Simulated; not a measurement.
# AuBr: the potential curve near its minimum

Wanted for AuBr: the potential curve near its minimum.

Method: the levels named in each step.

### 1 The structure to begin with

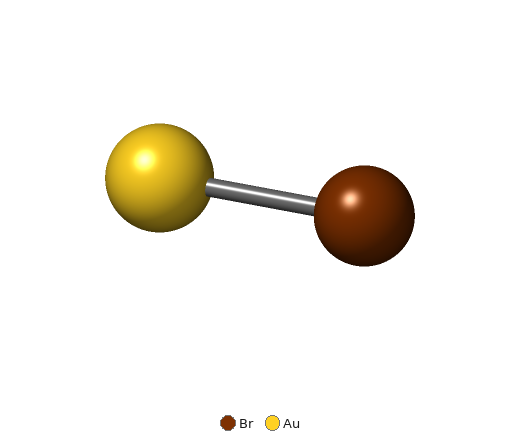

Start, viewed from a chosen angle; bromine brown, gold amber.

Structure file:

```xyz
2

Br    0.0000    0.0000    0.0000
Au    0.0000    0.0000    2.3454
```

### 2 A rough first relaxation, PBE-D4/def2-SVP

The input, input.yaml:

```yaml
crystal:
  periodic: [false, false, false]
  atoms:
    - { symbol: Br, position_ang: [0.0, 0.0, 0.0] }
    - { symbol: Au, position_ang: [0.0, 0.0, 2.34536] }
basis:
  gaussian: { orbitals: def2-SVP }
hamiltonian:
  xc: pbe
  dispersion: d4
relax:
  f_tol: 0.03
  max_steps: 200
```

Command:

```bash
$ dft run input.yaml --threads 4 --pin off --max-ram 10240MiB --backend cpu --events-out ev --progress --plain --runs-dir out
```

What it wrote, cut to the lines that bear on the results:

```text
Warning: RAYON_NUM_THREADS=4 ignored (pool sized by the plan → 4); use --threads N
[...]
Functional definition: PBE
[...]
665 factors; their error is unknown
[...]
mean field -73722.40321570 eV, -2709.2483473374 hartree, gradient 5.4e-5 eV, S^2 0.000000; 0 other end points of the search recorded, 0 dependent functions left out
[...]
reference -73722.40324664 eV, -2709.2483484742 hartree; 27, 27 occupied and 37, 37 virtual orbitals, 665 factors
relax step   1: F+E_penalty+E_count = -73722.44578002 eV  Δ(F+E_penalty+E_count) = +0.000e0 eV  max|allowed force component| = 4.203e-1 eV/Å  Δτ_max = 0.0000 Å  (24 SCF iters, accepted)
[...]
relax step   2: F+E_penalty+E_count = -73722.45215727 eV  Δ(F+E_penalty+E_count) = -6.377e-3 eV  max|allowed force component| = 6.376e-2 eV/Å  Δτ_max = 0.0186 Å  (29 SCF iters, accepted)
[...]
relax step   3: F+E_penalty+E_count = -73722.45232577 eV  Δ(F+E_penalty+E_count) = -1.685e-4 eV  max|allowed force component| = 6.560e-6 eV/Å  Δτ_max = 0.0026 Å  (28 SCF iters, accepted)
665 factors; their error is unknown
[...]
mean field -73722.40981333 eV, -2709.2485897959 hartree, gradient 9.5e-6 eV, S^2 0.000000; 1 other end points of the search recorded, 0 dependent functions left out
[...]
reference -73722.40984444 eV, -2709.2485909389 hartree; 27, 27 occupied and 37, 37 virtual orbitals, 665 factors
Total energy: -73722.45235687 eV, -2709.2501532421 hartree
Atom 0 at    -0.000000     0.000000    -0.015948 Å, force    -0.000000    -0.000000    -0.000007 eV/Å
Atom 1 at     0.000000    -0.000000     2.361308 Å, force     0.000000     0.000000     0.000007 eV/Å
Dipole moment:     0.000000     0.000000     0.547349 e Å
```

Wall time 2.9 s (4 threads of Arm Neoverse N1, shared host); peak memory 0.12 GiB.

The steps of the relaxation:

| step | energy from step 1 (eV) | largest force component (eV/Å) |
| --- | --- | --- |
| 1 | 0.0000 | 0.4203 |
| 2 | -0.0064 | 0.0638 |
| 3 | -0.0065 | 0.0000 |

Step 1 is the start.

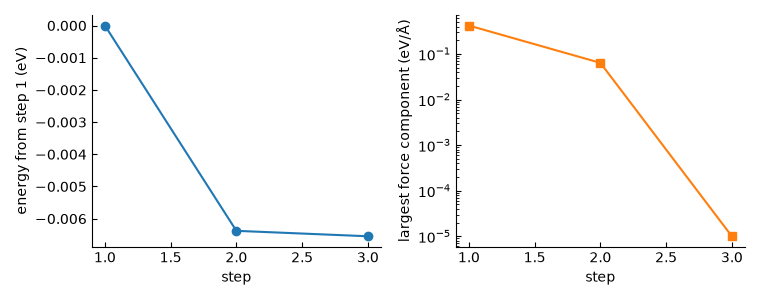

Energy and largest force along the relaxation.

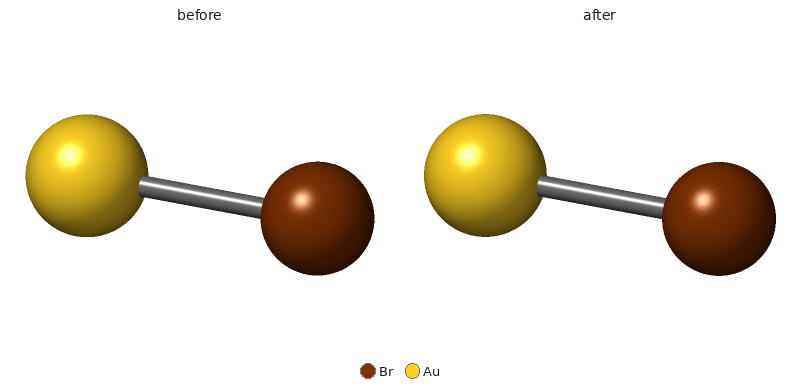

The structure before (left) and after (right) the relaxation, drawn at the same scale. The change is too small to see at this scale.

Before: Bond lengths: Br1–Au2 2.345 Å.

After: Bond lengths: Br1–Au2 2.377 Å.

### 3 Relaxation, PBE0-D4/def2-TZVPP

The input, input.yaml:

```yaml
crystal:
  periodic: [false, false, false]
  atoms:
    - { symbol: Br, position_ang: [0.0, 0.0, -0.01594833] }
    - { symbol: Au, position_ang: [0.0, 0.0, 2.36130833] }
basis:
  gaussian: { orbitals: def2-TZVPP }
hamiltonian:
  xc: pbe0
  dispersion: d4
relax:
  f_tol: 0.002
  max_steps: 150
```

Command:

```bash
$ dft run input.yaml --threads 4 --pin off --max-ram 10240MiB --backend cpu --events-out ev --progress --plain --runs-dir out
```

What it wrote, cut to the lines that bear on the results:

```text
Warning: RAYON_NUM_THREADS=4 ignored (pool sized by the plan → 4); use --threads N
[...]
Functional definition: PBE0
[...]
804 factors; their error is unknown
[...]
mean field -73732.29873356 eV, -2709.6120009111 hartree, gradient 1.1e-5 eV, S^2 0.000000; 0 other end points of the search recorded, 0 dependent functions left out
[...]
reference -73732.29875898 eV, -2709.6120018456 hartree; 27, 27 occupied and 77, 77 virtual orbitals, 804 factors
[...]
reference -73732.30507292 eV, -2709.6122338785 hartree; 27, 27 occupied and 77, 77 virtual orbitals, 804 factors
Total energy: -73732.34082348 eV, -2709.6135476872 hartree
Atom 0 at    -0.000000    -0.000000    -0.000245 Å, force     0.000000    -0.000000    -0.000004 eV/Å
Atom 1 at     0.000000     0.000000     2.345605 Å, force    -0.000000    -0.000000     0.000004 eV/Å
Dipole moment:     0.000000     0.000000     0.738691 e Å
```

Run time: 6.5 s. Hardware: 4 threads of Arm Neoverse N1, shared host; peak memory 0.19 GiB.

Step by step:

| step | E - E(step 1) (eV) | largest force component (eV/Å) |
| --- | --- | --- |
| 1 | 0.0000 | 0.3945 |
| 2 | -0.0059 | 0.1095 |
| 3 | -0.0063 | 0.0000 |

Step 1 is the start.

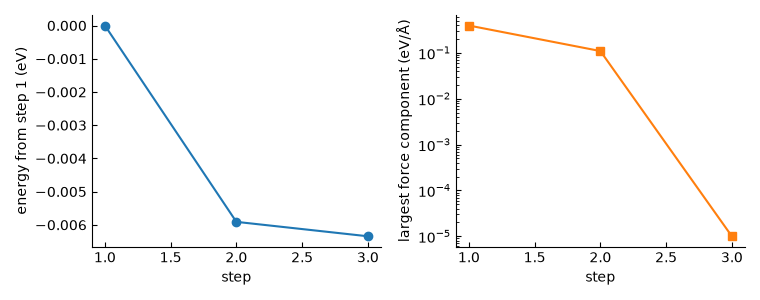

Energy and largest force along the relaxation.

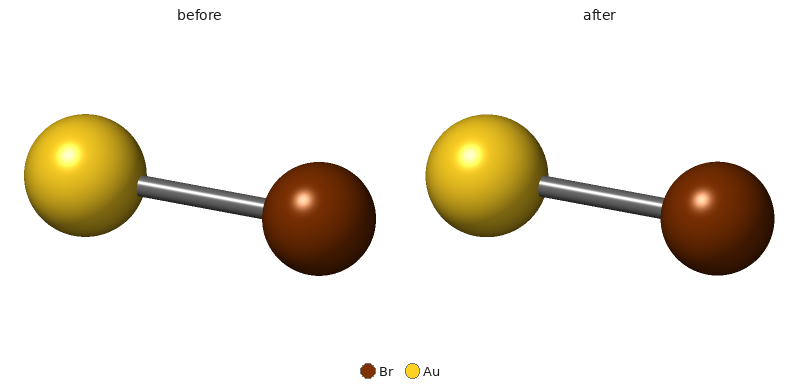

Before and after, at one scale. The change is too small to see at this scale.

Before: Bond lengths: Br1–Au2 2.377 Å.

After: Bond lengths: Br1–Au2 2.346 Å.

### 4 Bond length 2.0643 Å, PBE0-D4/def2-QZVPP

The input, input.yaml:

```yaml
crystal:
  periodic: [false, false, false]
  atoms:
    - { symbol: Br, position_ang: [0.0, 0.0, 0.0] }
    - { symbol: Au, position_ang: [0.0, 0.0, 2.0643] }
basis:
  gaussian: { orbitals: def2-QZVPP.json }
hamiltonian:
  xc: pbe0
  dispersion: d4
```

Command:

```bash
$ dft run input.yaml --threads 4 --pin off --max-ram 10240MiB --backend cpu --events-out ev --progress --plain --runs-dir out
```

What it wrote, cut to the lines that bear on the results:

```text
Warning: RAYON_NUM_THREADS=4 ignored (pool sized by the plan → 4); use --threads N
[...]
[... 1 set-up line as earlier in the session ...]
[...]
1037 factors; their error is unknown
[...]
mean field -73732.97386432 eV, -2709.6368115090 hartree, gradient 8.0e-5 eV, S^2 0.000000; 0 other end points of the search recorded, 0 dependent functions left out
reference -73732.97389132 eV, -2709.6368125011 hartree; 27, 27 occupied and 150, 150 virtual orbitals, 1037 factors
Total energy: -73733.00980766 eV, -2709.6381324026 hartree
```

Wall time 2.7 s (4 threads of Arm Neoverse N1, shared host); peak memory 0.39 GiB.

### 5 Bond length 2.1582 Å, PBE0-D4/def2-QZVPP

input.yaml, as its differences from that of step 4:

```diff
@@ -4,3 +4,3 @@
     - { symbol: Br, position_ang: [0.0, 0.0, 0.0] }
-    - { symbol: Au, position_ang: [0.0, 0.0, 2.0643] }
+    - { symbol: Au, position_ang: [0.0, 0.0, 2.1582] }
 basis:
```

Command:

```bash
$ dft run input.yaml --threads 4 --pin off --max-ram 10240MiB --backend cpu --events-out ev --progress --plain --runs-dir out
```

What it wrote, cut to the lines that bear on the results:

```text
Warning: RAYON_NUM_THREADS=4 ignored (pool sized by the plan → 4); use --threads N
[...]
[... 1 set-up line as earlier in the session ...]
[...]
1037 factors; their error is unknown
[...]
mean field -73733.48963765 eV, -2709.6557658292 hartree, gradient 1.5e-5 eV, S^2 0.000000; 0 other end points of the search recorded, 0 dependent functions left out
reference -73733.48966481 eV, -2709.6557668276 hartree; 27, 27 occupied and 150, 150 virtual orbitals, 1037 factors
Total energy: -73733.52554394 eV, -2709.6570853613 hartree
```

Wall time 2.8 s (4 threads of Arm Neoverse N1, shared host); peak memory 0.39 GiB.

### 6 Bond length 2.2403 Å, PBE0-D4/def2-QZVPP

input.yaml, as its differences from that of step 5:

```diff
@@ -4,3 +4,3 @@
     - { symbol: Br, position_ang: [0.0, 0.0, 0.0] }
-    - { symbol: Au, position_ang: [0.0, 0.0, 2.1582] }
+    - { symbol: Au, position_ang: [0.0, 0.0, 2.2403] }
 basis:
```

Command:

```bash
$ dft run input.yaml --threads 4 --pin off --max-ram 10240MiB --backend cpu --events-out ev --progress --plain --runs-dir out
```

What it wrote, cut to the lines that bear on the results:

```text
Warning: RAYON_NUM_THREADS=4 ignored (pool sized by the plan → 4); use --threads N
[...]
[... 1 set-up line as earlier in the session ...]
[...]
1037 factors; their error is unknown
[...]
mean field -73733.71260402 eV, -2709.6639596922 hartree, gradient 1.6e-5 eV, S^2 0.000000; 0 other end points of the search recorded, 0 dependent functions left out
reference -73733.71263144 eV, -2709.6639607000 hartree; 27, 27 occupied and 150, 150 virtual orbitals, 1037 factors
Total energy: -73733.74846425 eV, -2709.6652775314 hartree
```

It took 2.8 s on 4 threads of Arm Neoverse N1, shared host; peak memory 0.39 GiB.

### 7 Bond length 2.2989 Å, PBE0-D4/def2-QZVPP

input.yaml, as its differences from that of step 6:

```diff
@@ -4,3 +4,3 @@
     - { symbol: Br, position_ang: [0.0, 0.0, 0.0] }
-    - { symbol: Au, position_ang: [0.0, 0.0, 2.2403] }
+    - { symbol: Au, position_ang: [0.0, 0.0, 2.2989] }
 basis:
```

Command:

```bash
$ dft run input.yaml --threads 4 --pin off --max-ram 10240MiB --backend cpu --events-out ev --progress --plain --runs-dir out
```

What it wrote, cut to the lines that bear on the results:

```text
Warning: RAYON_NUM_THREADS=4 ignored (pool sized by the plan → 4); use --threads N
[...]
[... 1 set-up line as earlier in the session ...]
[...]
1037 factors; their error is unknown
[...]
mean field -73733.77940820 eV, -2709.6664147005 hartree, gradient 1.8e-5 eV, S^2 0.000000; 0 other end points of the search recorded, 0 dependent functions left out
reference -73733.77943586 eV, -2709.6664157170 hartree; 27, 27 occupied and 150, 150 virtual orbitals, 1037 factors
Total energy: -73733.81522645 eV, -2709.6677309969 hartree
```

Wall time 2.9 s (4 threads of Arm Neoverse N1, shared host); peak memory 0.39 GiB.

### 8 Bond length 2.3458 Å, PBE0-D4/def2-QZVPP

input.yaml, as its differences from that of step 7:

```diff
@@ -4,3 +4,3 @@
     - { symbol: Br, position_ang: [0.0, 0.0, 0.0] }
-    - { symbol: Au, position_ang: [0.0, 0.0, 2.2989] }
+    - { symbol: Au, position_ang: [0.0, 0.0, 2.3458] }
 basis:
```

Command:

```bash
$ dft run input.yaml --threads 4 --pin off --max-ram 10240MiB --backend cpu --events-out ev --progress --plain --runs-dir out
```

What it wrote, cut to the lines that bear on the results:

```text
Warning: RAYON_NUM_THREADS=4 ignored (pool sized by the plan → 4); use --threads N
[...]
[... 1 set-up line as earlier in the session ...]
[...]
1037 factors; their error is unknown
[...]
mean field -73733.79118947 eV, -2709.6668476542 hartree, gradient 8.8e-5 eV, S^2 0.000000; 0 other end points of the search recorded, 0 dependent functions left out
reference -73733.79121734 eV, -2709.6668486786 hartree; 27, 27 occupied and 150, 150 virtual orbitals, 1037 factors
Total energy: -73733.82696794 eV, -2709.6681624890 hartree
```

Run time: 2.6 s. Hardware: 4 threads of Arm Neoverse N1, shared host; peak memory 0.39 GiB.

### 9 Bond length 2.4045 Å, PBE0-D4/def2-QZVPP

input.yaml, as its differences from that of step 8:

```diff
@@ -4,3 +4,3 @@
     - { symbol: Br, position_ang: [0.0, 0.0, 0.0] }
-    - { symbol: Au, position_ang: [0.0, 0.0, 2.3458] }
+    - { symbol: Au, position_ang: [0.0, 0.0, 2.4045] }
 basis:
```

Command:

```bash
$ dft run input.yaml --threads 4 --pin off --max-ram 10240MiB --backend cpu --events-out ev --progress --plain --runs-dir out
```

What it wrote, cut to the lines that bear on the results:

```text
Warning: RAYON_NUM_THREADS=4 ignored (pool sized by the plan → 4); use --threads N
[...]
[... 1 set-up line as earlier in the session ...]
[...]
1037 factors; their error is unknown
[...]
mean field -73733.76532943 eV, -2709.6658973153 hartree, gradient 1.9e-5 eV, S^2 0.000000; 0 other end points of the search recorded, 0 dependent functions left out
reference -73733.76535761 eV, -2709.6658983509 hartree; 27, 27 occupied and 150, 150 virtual orbitals, 1037 factors
Total energy: -73733.80104952 eV, -2709.6672100046 hartree
```

It took 2.8 s on 4 threads of Arm Neoverse N1, shared host; peak memory 0.39 GiB.

### 10 Bond length 2.4749 Å, PBE0-D4/def2-QZVPP

input.yaml, as its differences from that of step 9:

```diff
@@ -4,3 +4,3 @@
     - { symbol: Br, position_ang: [0.0, 0.0, 0.0] }
-    - { symbol: Au, position_ang: [0.0, 0.0, 2.4045] }
+    - { symbol: Au, position_ang: [0.0, 0.0, 2.4749] }
 basis:
```

Command:

```bash
$ dft run input.yaml --threads 4 --pin off --max-ram 10240MiB --backend cpu --events-out ev --progress --plain --runs-dir out
```

What it wrote, cut to the lines that bear on the results:

```text
Warning: RAYON_NUM_THREADS=4 ignored (pool sized by the plan → 4); use --threads N
[...]
[... 1 set-up line as earlier in the session ...]
[...]
1037 factors; their error is unknown
[...]
mean field -73733.68919901 eV, -2709.6630995742 hartree, gradient 1.5e-5 eV, S^2 0.000000; 0 other end points of the search recorded, 0 dependent functions left out
reference -73733.68922761 eV, -2709.6631006250 hartree; 27, 27 occupied and 150, 150 virtual orbitals, 1037 factors
Total energy: -73733.72483499 eV, -2709.6644091720 hartree
```

Run time: 2.7 s. Hardware: 4 threads of Arm Neoverse N1, shared host; peak memory 0.38 GiB.

### 11 Bond length 2.557 Å, PBE0-D4/def2-QZVPP

input.yaml, as its differences from that of step 10:

```diff
@@ -4,3 +4,3 @@
     - { symbol: Br, position_ang: [0.0, 0.0, 0.0] }
-    - { symbol: Au, position_ang: [0.0, 0.0, 2.4749] }
+    - { symbol: Au, position_ang: [0.0, 0.0, 2.557] }
 basis:
```

Command:

```bash
$ dft run input.yaml --threads 4 --pin off --max-ram 10240MiB --backend cpu --events-out ev --progress --plain --runs-dir out
```

What it wrote, cut to the lines that bear on the results:

```text
Warning: RAYON_NUM_THREADS=4 ignored (pool sized by the plan → 4); use --threads N
[...]
[... 1 set-up line as earlier in the session ...]
[...]
1037 factors; their error is unknown
[...]
mean field -73733.55688735 eV, -2709.6582372103 hartree, gradient 1.4e-5 eV, S^2 0.000000; 0 other end points of the search recorded, 0 dependent functions left out
reference -73733.55691648 eV, -2709.6582382809 hartree; 27, 27 occupied and 150, 150 virtual orbitals, 1037 factors
Total energy: -73733.59240308 eV, -2709.6595423893 hartree
```

Wall time 2.7 s (4 threads of Arm Neoverse N1, shared host); peak memory 0.38 GiB.

### 12 Bond length 2.6743 Å, PBE0-D4/def2-QZVPP

input.yaml, as its differences from that of step 11:

```diff
@@ -4,3 +4,3 @@
     - { symbol: Br, position_ang: [0.0, 0.0, 0.0] }
-    - { symbol: Au, position_ang: [0.0, 0.0, 2.557] }
+    - { symbol: Au, position_ang: [0.0, 0.0, 2.6743] }
 basis:
```

Command:

```bash
$ dft run input.yaml --threads 4 --pin off --max-ram 10240MiB --backend cpu --events-out ev --progress --plain --runs-dir out
```

What it wrote, cut to the lines that bear on the results:

```text
Warning: RAYON_NUM_THREADS=4 ignored (pool sized by the plan → 4); use --threads N
[...]
[... 1 set-up line as earlier in the session ...]
[...]
1037 factors; their error is unknown
[...]
mean field -73733.31822853 eV, -2709.6494666604 hartree, gradient 7.0e-5 eV, S^2 0.000000; 0 other end points of the search recorded, 0 dependent functions left out
reference -73733.31825846 eV, -2709.6494677604 hartree; 27, 27 occupied and 150, 150 virtual orbitals, 1037 factors
Total energy: -73733.35352427 eV, -2709.6507637548 hartree
```

Wall time 2.6 s (4 threads of Arm Neoverse N1, shared host); peak memory 0.38 GiB.

[end of part 1 of 3]
